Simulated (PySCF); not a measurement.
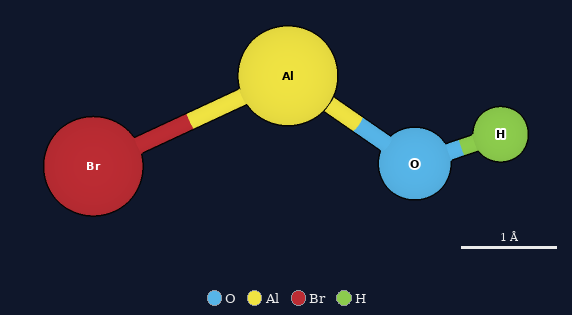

**Figure 1.** The input geometry (ball-and-stick view, seen at a tilt). Sticks mark near contacts.

GW calculation, with input and output: AlHBrO

AlHBrO, multiplicity 2, computed with G0W0 (SVWN5)/def2-SVP, UKS (PySCF 2.14.0).

The geometry comes from this level: PBE0-D4/def2-TZVP.

Input (calc.py):
```python
from pyscf import gto, dft
from pyscf.gw.ugw_ac import UGWAC

mol = gto.M(
    atom='mol.xyz',
    spin=1,
    verbose=3,
    basis='def2-svp',
    max_memory=1860,
)

ks = dft.UKS(mol, xc='svwn')
ks.conv_tol = 1e-10
ks.grids.level = 8
ks.kernel()
if not ks.converged:
    ks = ks.newton().run(ks.mo_coeff, ks.mo_occ)

energy = ks.e_tot
print('E = %.10f Eh' % energy)

nocc = mol.nelec[0]
orbs = list(range(max(0, nocc - 2), min(mol.nao, nocc + 2)))
mygw = UGWAC(ks)
mygw.orbs = orbs
mygw.kernel()
for s in range(2):
    print('spin', s)
    for p in orbs:
        print('%4d %12.4f %12.4f' % (p + 1, ks.mo_energy[s][p] * 27.211386, mygw.mo_energy[s][p] * 27.211386))
```

File mol.xyz:
```
4

O     -0.417900     0.558200    -0.729100
Al    -0.100700    -0.215000     0.745000
Br     1.740900    -1.539700     0.836000
H     -1.166700     1.136400    -0.872200
```

Machine: 1 thread of Intel Xeon @ 2.90GHz (Ice Lake), 16 GiB of memory available, shared host.

Launched with:
```bash
OMP_NUM_THREADS=1 python calc.py
```

What the program printed:
```
WARN: HOMO -0.179694361821394 >= LUMO -0.179694361821394

converged SCF energy = -2886.90578369093  <S^2> = 0.75122867  2S+1 = 2.0012283
E = -2886.9057836909 Eh

WARN: GW QP energies may not be sorted from min to max

spin 0
  28      -7.2680      -9.8074
  29      -5.0889      -7.5205
  30      -1.9693       1.0224
  31      -0.1484       2.8453
spin 1
  28      -7.1831      -9.6488
  29      -4.0051      -1.0908
  30      -1.3487       1.8592
  31       0.1668       3.3645
```

Summary:

| quantity | value |
| --- | --- |
| outcome | converged |
| total energy | −2886.905784 hartree |
| basis functions | 69 |
| ⟨S²⟩ | 0.751 |
| dipole moment | 2.68 D |
| wall time | 14 s |
| peak memory | 0.28 GiB |
